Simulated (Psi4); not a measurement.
## CH3Cl2Si: single-point calculation

System: CH3Cl2Si, multiplicity 2.
Method: B3LYP/6-311+G**, UKS (Psi4 1.11).

The geometry comes from this level: PBE0-D4/def2-TZVP.

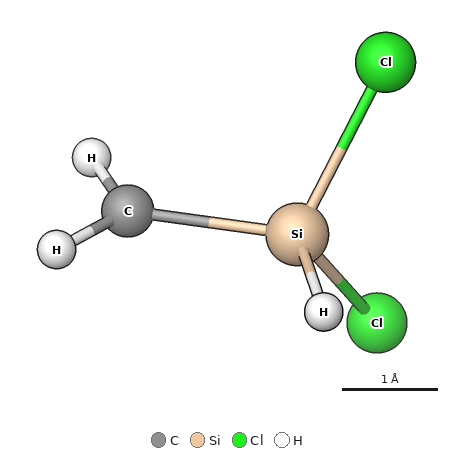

The structure (ball-and-stick view, seen at a tilt).

### The input (calc.dat)
```
memory 1.6 GB

molecule m {
  0 2
  C     -0.692700     0.892600     0.197500
  Si     0.466300    -0.499500    -0.003900
  Cl     1.593800    -0.235400    -1.694300
  Cl    -0.574000    -2.252500    -0.209200
  H     -1.447700     1.127200    -0.545500
  H     -0.668800     1.540600     1.067500
  H      1.384500    -0.641000     1.142000
  units angstrom
  symmetry c1
}

set reference uks
set puream true
set scf_type pk
set dft_radial_points 99
set dft_spherical_points 590
set maxiter 100

e_tot = energy("b3lyp/6-311+G**")
print_variables()
```

Launch command:
```bash
psi4 -n 1 calc.dat calc.out
```

### The program's output
```
Psi4 1.11 release

   => Loading Basis Set <=

    Name: 6-311+G**
    Role: ORBITAL
    Keyword: BASIS

         ---------------------------------------------------------
                                   SCF
                              UKS Reference
                        1 Threads,   1525 MiB Core
         ---------------------------------------------------------

  ==> Geometry <==

    Molecular point group: c1
    Full point group: C1

    Geometry (in Angstrom), charge = 0, multiplicity = 2:

       Center              X                  Y                   Z               Mass
    ------------   -----------------  -----------------  -----------------  -----------------
         C           -1.043837007160     1.673732480111     0.752009916149    12.000000000000
         SI           0.115162992840     0.281632480111     0.550609916149    27.976926534650
         CL           1.242662992840     0.545732480111    -1.139790083851    34.968852682000
         CL          -0.925137007160    -1.471367519889     0.345309916149    34.968852682000
         H           -1.798837007160     1.908332480111     0.009009916149     1.007825032230
         H           -1.019937007160     2.321732480111     1.622009916149     1.007825032230
         H            1.033362992840     0.140132480111     1.696509916149     1.007825032230

  Running in c1 symmetry.

  Rotational constants: A =      0.14999  B =      0.08187  C =      0.05809 [cm^-1]
  Rotational constants: A =   4496.68130  B =   2454.46534  C =   1741.35205 [MHz]
  Nuclear repulsion =  261.789143782980091

  Charge       = 0
  Multiplicity = 2
  Electrons    = 57
  Nalpha       = 29
  Nbeta        = 28

  ==> Algorithm <==

  SCF Algorithm Type is PK.
  DIIS enabled.
  MOM disabled.
  Fractional occupation disabled.
  Guess Type is SAD.
  Energy threshold   = 1.00e-06
  Density threshold  = 1.00e-06
  Integral threshold = 1.00e-12

  ==> Primary Basis <==

  Basis Set: 6-311+G**
    Blend: 6-311+G**
    Number of shells: 64
    Number of basis functions: 130
    Number of Cartesian functions: 134
    Spherical Harmonics?: true
    Max angular momentum: 2

  ==> DFT Potential <==

   => LibXC <=

    Version 7.1.2

   => Composite Functional: B3LYP <=

    B3LYP Hyb-GGA Exchange-Correlation Functional

    Deriv               =              1
    GGA                 =           TRUE
    Meta                =          FALSE

    Exchange Hybrid     =           TRUE
    MP2 Hybrid          =          FALSE

   => Exchange Functionals <=

    0.0800   Slater exchange
    0.7200         Becke 88

   => Exact (HF) Exchange <=

    0.2000               HF

   => Correlation Functionals <=

    0.1900   Vosko, Wilk & Nusair (VWN5_RPA)
    0.8100   Lee, Yang & Parr

   => LibXC Density Thresholds  <==

    XC_HYB_GGA_XC_B3LYP:  1.00E-15

   => Molecular Quadrature <=

    Radial Scheme          =       TREUTLER
    Pruning Scheme         =           NONE
    Nuclear Scheme         =       TREUTLER

    Blocking Scheme        =         OCTREE
    BS radius alpha        =              1
    Pruning alpha          =              1
    Radial Points          =             99
    Spherical Points       =            590
    Total Points           =         391761
    Total Blocks           =           2880
    Max Points             =            256
    Max Functions          =            118
    Weights Tolerance      =       1.00E-15

  ==> Integral Setup <==

  Using in-core PK algorithm.
   Calculation information:
      Number of atoms:                   7
      Number of AO shells:              64
      Number of primitives:            114
      Number of atomic orbitals:       134
      Number of basis functions:       130

      Integral cutoff                 1.00e-12
      Number of threads:                 1

  Performing in-core PK
  Using 72513740 doubles for integral storage.
  We computed 1709611 shell quartets total.
  Whereas there are 2164240 unique shell quartets.

  ==> DiskJK: Disk-Based J/K Matrices <==

    J tasked:                  Yes
    K tasked:                  Yes
    wK tasked:                  No
    Memory [MiB]:             1029
    Schwarz Cutoff:          1E-12

  Cached 11.1% of DFT collocation blocks in 0.112 [GiB].

  Minimum eigenvalue in the overlap matrix is 8.3332546181E-04.
  Reciprocal condition number of the overlap matrix is 1.0427016384E-04.
    Using symmetric orthogonalization.

  ==> Pre-Iterations <==

  SCF Guess: Superposition of Atomic Densities via on-the-fly atomic UHF (no occupation information).

   -------------------------
    Irrep   Nso     Nmo
   -------------------------
     A        130     130
   -------------------------
    Total     130     130
   -------------------------

  ==> Iterations <==

                        Total Energy        Delta E     RMS |[F,P]|

   @UKS iter SAD: -1249.58760037180559   -1.24959e+03   0.00000e+00
   @UKS iter   1: -1249.46225220713450    1.25348e-01   7.03460e-03 ADIIS/DIIS
   @UKS iter   2: -1248.48455161672655    9.77701e-01   9.32657e-03 ADIIS/DIIS
   @UKS iter   3: -1249.89729770295253   -1.41275e+00   1.70259e-03 ADIIS/DIIS
   @UKS iter   4: -1249.93161807205684   -3.43204e-02   8.32033e-04 ADIIS/DIIS
   @UKS iter   5: -1249.93726911696922   -5.65104e-03   2.27060e-04 ADIIS/DIIS
   @UKS iter   6: -1249.93773105982382   -4.61943e-04   6.15941e-05 DIIS
   @UKS iter   7: -1249.93777867062795   -4.76108e-05   2.45037e-05 DIIS
   @UKS iter   8: -1249.93778588488271   -7.21425e-06   7.32717e-06 DIIS
   @UKS iter   9: -1249.93778657821213   -6.93329e-07   2.14662e-06 DIIS
   @UKS iter  10: -1249.93778664324986   -6.50377e-08   5.76572e-07 DIIS
  Energy and wave function converged.

  ==> Post-Iterations <==

   Electrons on quadrature grid:
      Nalpha   =   29.0000003894 ; deviation = 3.894e-07
      Nbeta    =   27.9999999760 ; deviation = -2.399e-08
      Ntotal   =   57.0000003654 ; deviation = 3.654e-07

   @Spin Contamination Metric:   3.260375293E-03
   @S^2 Expected:                7.500000000E-01
   @S^2 Observed:                7.532603753E-01
   @S   Expected:                5.000000000E-01
   @S   Observed:                5.000000000E-01

    Orbital Energies [Eh]
    ---------------------

    Alpha Occupied:

       1A   -101.555527     2A   -101.555489     3A    -66.179737
       4A    -10.211693     5A     -9.471395     6A     -9.471352
       7A     -7.233541     8A     -7.233508     9A     -7.227429
      10A     -7.227389    11A     -7.227124    12A     -7.227081
      13A     -5.348207    14A     -3.708683    15A     -3.706769
      16A     -3.703948    17A     -0.859781    18A     -0.832710
      19A     -0.720957    20A     -0.542943    21A     -0.465118
      22A     -0.424519    23A     -0.416915    24A     -0.406850
      25A     -0.350976    26A     -0.345577    27A     -0.332764
      28A     -0.329521    29A     -0.272484

    Alpha Virtual:

      30A     -0.008149    31A     -0.005959    32A      0.010189
      33A      0.010648    34A      0.030618    35A      0.050069
      36A      0.055955    37A      0.064430    38A      0.071834
      39A      0.073252    40A      0.077602    41A      0.092090
      42A      0.097396    43A      0.110227    44A      0.118286
      45A      0.133820    46A      0.134005    47A      0.136609
      48A      0.150759    49A      0.155889    50A      0.178990
      51A      0.208958    52A      0.243776    53A      0.250662
      54A      0.298914    55A      0.363287    56A      0.387285
      57A      0.390596    58A      0.411130    59A      0.421048
      60A      0.429907    61A      0.481740    62A      0.505778
      63A      0.509678    64A      0.514444    65A      0.525987
      66A      0.567860    67A      0.592855    68A      0.621647
      69A      0.663335    70A      0.697744    71A      0.726762
      72A      0.761266    73A      0.803359    74A      0.842564
      75A      0.854917    76A      0.861047    77A      0.863914
      78A      0.872047    79A      0.908214    80A      0.921312
      81A      0.933282    82A      0.958286    83A      1.014867
      84A      1.029235    85A      1.193191    86A      1.197625
      87A      1.280141    88A      1.327615    89A      1.338594
      90A      1.391694    91A      1.436830    92A      1.454680
      93A      1.495173    94A      1.542398    95A      1.708190
      96A      1.746033    97A      1.784764    98A      1.891977
      99A      2.005971   100A      2.127588   101A      2.257188
     102A      2.267385   103A      2.269707   104A      2.285464
     105A      2.399015   106A      2.399334   107A      2.480003
     108A      2.491674   109A      2.503424   110A      2.642939
     111A      2.668293   112A      2.716517   113A      3.206264
     114A      3.694976   115A      5.547953   116A      9.653436
     117A      9.715016   118A     11.307730   119A     11.335462
     120A     11.426551   121A     23.762929   122A     25.835998
     123A     25.856060   124A     25.873522   125A     25.937408
     126A     26.179556   127A     26.274001   128A    140.979479
     129A    215.636758   130A    215.712314

    Beta Occupied:

       1A   -101.555258     2A   -101.555207     3A    -66.179866
       4A    -10.198687     5A     -9.471132     6A     -9.471077
       7A     -7.233106     8A     -7.233041     9A     -7.227010
      10A     -7.226960    11A     -7.226837    12A     -7.226782
      13A     -5.348352    14A     -3.708603    15A     -3.706924
      16A     -3.704289    17A     -0.857935    18A     -0.831076
      19A     -0.684790    20A     -0.539123    21A     -0.457194
      22A     -0.420173    23A     -0.410449    24A     -0.404166
      25A     -0.347499    26A     -0.342438    27A     -0.330719
      28A     -0.326265

    Beta Virtual:

      29A     -0.131496    30A     -0.007377    31A     -0.004209
      32A      0.012192    33A      0.019258    34A      0.031532
      35A      0.053145    36A      0.056877    37A      0.064800
      38A      0.073935    39A      0.074095    40A      0.079373
      41A      0.097619    42A      0.099810    43A      0.112466
      44A      0.122221    45A      0.135340    46A      0.136862
      47A      0.139538    48A      0.153956    49A      0.158391
      50A      0.185475    51A      0.212073    52A      0.243704
      53A      0.251612    54A      0.302903    55A      0.365005
      56A      0.388266    57A      0.394955    58A      0.412575
      59A      0.432702    60A      0.435373    61A      0.482403
      62A      0.506639    63A      0.510093    64A      0.517298
      65A      0.530453    66A      0.602764    67A      0.603684
      68A      0.626557    69A      0.673931    70A      0.703815
      71A      0.731599    72A      0.782145    73A      0.808086
      74A      0.844521    75A      0.856138    76A      0.862796
      77A      0.865339    78A      0.873661    79A      0.911153
      80A      0.923377    81A      0.937161    82A      0.960810
      83A      1.017305    84A      1.059286    85A      1.197760
      86A      1.198395    87A      1.281783    88A      1.339965
      89A      1.351020    90A      1.395468    91A      1.452511
      92A      1.468120    93A      1.495684    94A      1.545230
      95A      1.722551    96A      1.771219    97A      1.812222
      98A      1.924542    99A      2.005982   100A      2.131241
     101A      2.257986   102A      2.268232   103A      2.270241
     104A      2.286542   105A      2.399917   106A      2.401352
     107A      2.484207   108A      2.493241   109A      2.508718
     110A      2.644954   111A      2.672259   112A      2.785384
     113A      3.222350   114A      3.714944   115A      5.548429
     116A      9.653910   117A      9.715492   118A     11.307992
     119A     11.335408   120A     11.426589   121A     23.777888
     122A     25.836421   123A     25.856362   124A     25.873894
     125A     25.937948   126A     26.180261   127A     26.274489
     128A    140.979353   129A    215.637014   130A    215.712570

    Final Occupation by Irrep:
              A
    DOCC [    28 ]
    SOCC [     1 ]
    NA   [    29 ]
    NB   [    28 ]

  @UKS Final Energy: -1249.93778664324986

   => Energetics <=

    Nuclear Repulsion Energy =            261.7891437829800907
    One-Electron Energy =               -2246.4509331355766335
    Two-Electron Energy =                 802.4354412242927310
    DFT Exchange-Correlation Energy =     -67.7114385149458826
    Empirical Dispersion Energy =           0.0000000000000000
    VV10 Nonlocal Energy =                  0.0000000000000000
    Total Energy =                      -1249.9377866432498649

  UHF NO Occupations:
  HONO-2 :   27  A 1.9997885
  HONO-1 :   28  A 1.9989175
  HONO-0 :   29  A 1.0000000
  LUNO+0 :   30  A 0.0010825
  LUNO+1 :   31  A 0.0002115
  LUNO+2 :   32  A 0.0001871
  LUNO+3 :   33  A 0.0001352

Computation Completed

Properties will be evaluated at   0.000000,   0.000000,   0.000000 [a0]

Properties computed using the SCF density matrix

 Multipole Moments:

 ------------------------------------------------------------------------------------
     Multipole            Electronic (a.u.)      Nuclear  (a.u.)        Total (a.u.)
 ------------------------------------------------------------------------------------

 L = 1.  Multiply by 2.5417464519 to convert [e a0] to [Debye]
 Dipole X            :          1.7263756           -1.9619314           -0.2355558
 Dipole Y            :         -4.3011689            4.9504236            0.6492547
 Dipole Z            :         -3.3222525            3.8587550            0.5365026
 Magnitude           :                                                    0.8745589

 ------------------------------------------------------------------------------------

	total time  =         30 seconds =       0.50 minutes

  Variable Map:
  ----------------------------------------------------------------------------
  "CURRENT ENERGY"              =>   -1249.937786643250
  "CURRENT REFERENCE ENERGY"    =>   -1249.937786643250
  "DD SOLVATION ENERGY"         =>       0.000000000000
  "DFT FUNCTIONAL TOTAL ENERGY" =>   -1249.937786643250
  "DFT TOTAL ENERGY"            =>   -1249.937786643250
  "DFT VV10 ENERGY"             =>       0.000000000000
  "DFT XC ENERGY"               =>     -67.711438514946
  "GRID ELECTRONS ALPHA"        =>      29.000000389379
  "GRID ELECTRONS BETA"         =>      27.999999976014
  "GRID ELECTRONS TOTAL"        =>      57.000000365394
  "NUCLEAR REPULSION ENERGY"    =>     261.789143782980
  "ONE-ELECTRON ENERGY"         =>   -2246.450933135577
  "PCM POLARIZATION ENERGY"     =>       0.000000000000
  "PE ENERGY"                   =>       0.000000000000
  "SCF ITERATION ENERGY"        =>   -1249.937786643250
  "SCF ITERATIONS"              =>      10.000000000000
  "SCF TOTAL ENERGY"            =>   -1249.937786643250
  "TWO-ELECTRON ENERGY"         =>     802.435441224293
  "XC GRID RADIAL POINTS"       =>      99.000000000000
  "XC GRID SPHERICAL POINTS"    =>     590.000000000000
  "XC GRID TOTAL POINTS"        =>  391761.000000000000

  Array Variable Map:
  ----------------------------------------------------------------------------
  "CURRENT DIPOLE"              =>      -0.235555811325 ... 0.536502559777 1 by 3
  "SCF DIPOLE"                  =>      -0.235555811325 ... 0.536502559777 1 by 3
  "SCF TOTAL ENERGIES"          =>   -1249.587600371806 ... -1249.937786643250 1 by 11

    Psi4 run time: 0:00:30.23
```

### Summary

```tsv
quantity	value
outcome	converged
total energy	−1249.937787 hartree
basis functions	130
⟨S²⟩	0.753
dipole moment	2.22 D
hardware	1 thread of AMD EPYC (Zen 3), 24 GiB of memory available, shared host
wall time	32 s
peak memory	0.89 GiB
```
